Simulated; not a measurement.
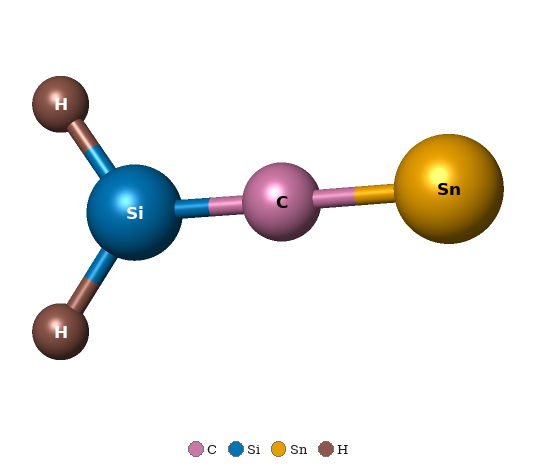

The computed structure is the end point of a PBE0-D4/def2-TZVP optimisation. No frequency run is at hand to confirm it as a minimum. Properties computed with RKS PBE0-D4/def2-TZVPP, core potentials on Sn.

Estimate the HOMO energy (Kohn–Sham orbital).

Answer. −5.89 eV.

Estimate the LUMO energy (Kohn–Sham orbital).

Answer. −2.70 eV.

Time and hardware: the PBE0-D4/def2-TZVPP run behind this (5 atoms in its input) took 2 s of wall time on 2 threads of Arm Neoverse V2. The host was shared, and the program was a development build.
